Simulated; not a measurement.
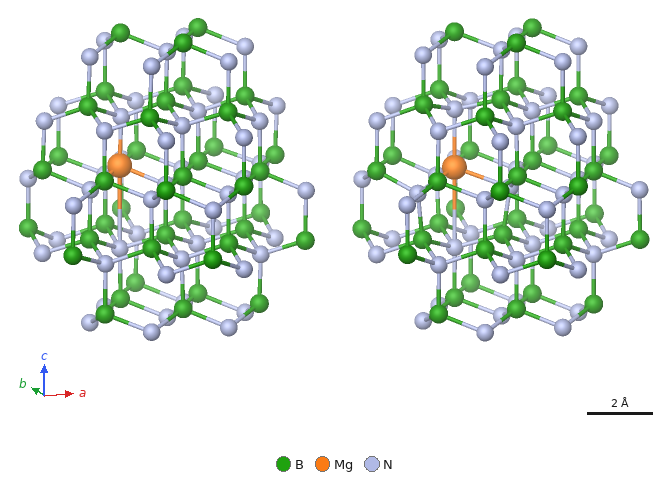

Two geometries of a defect cell of composition B₄₇MgN₄₈, drawn at one scale. One is the start of a relaxation, the other its converged end. A ball-and-stick model of the atoms within 5.0 Å of the atom that moves most (axes of the cell of the calculation (origin shifted)), seen slightly off an axis.

The calculation used an electronic-structure code, DFT, PBEsol, PAW, plane waves. (plane-wave cutoff 420 eV; k-point mesh 1 × 1 × 1; mesh shifted by (0.25, 0.25, 0.25); collinear spin; atoms relaxed in a fixed cell; force threshold 0.03 eV/Å; at most 80 steps)

### Which geometry has the lower energy?

The right one is the relaxed one. The largest moves, 0.32 Å, are those of N atoms. Largest moves by element: N 0.32 Å, B 0.10 Å, Mg 0.06 Å. The cell stays as it was. Near-neighbour distances that change, for instance: Mg–N 1.525 → 1.834 Å, Mg–N 1.546 → 1.843 Å, B–N 1.614 → 1.504 Å, B–N 1.473 → 1.577 Å. Bond angles that change, for instance: B–N–Mg 113.6° → 100.1°, B–N–Mg 112.3° → 100.3°, N–B–N 110.4° → 98.4°. Over 5 geometry steps the energy falls by 10.483 eV per cell of the calculation. The largest force component goes from 18 to 0.023 eV/Å. The run took 5.2 s on 1 × NVIDIA GB200 with 8 threads of Arm Neoverse-V2, peak memory 1.9 GiB.

Limits of the set-up: the periodic images lie only 7.6 Å apart, so the values are limited by the cell's size.
